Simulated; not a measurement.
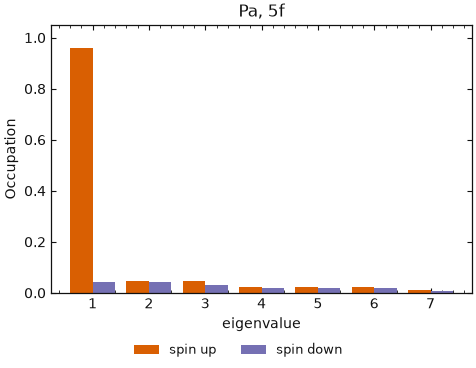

Eigenvalues of the local occupation matrix of the f shell (Löwdin-orthogonalised atomic projectors).

Structure: PaGe, space group Fm-3m, 2 atoms in the cell, ThGe type; a = 4.28 Å, b = 4.28 Å, c = 4.28 Å, α = 60.00°, β = 60.00°, γ = 60.00°.

Level of theory: DFT PBE+U, scalar-relativistic, plane waves, PAW, Ueff = 3 eV on Pa f, spin-polarised, 8×8×8 k mesh, Gaussian smearing of 0.05 eV.

What configuration do these occupations show?

Counting eigenvalues over 0.6 as filled, Pa has 1 filled f state (f¹), 1 up and 0 down; the eigenvalues sum to 1.3. The small eigenvalues come from mixing with neighbours' orbitals.

The structure was built from a prototype or by substitution, so it need not be a known phase. Spin-orbit coupling is left out, which matters for Pa. Open shells can settle in several states, and this one need not be the lowest.

The PBE+U single point behind this (2 atoms in its input) took 6.2 s (wall time) on 2 threads (processor not recorded). The program was a development build.
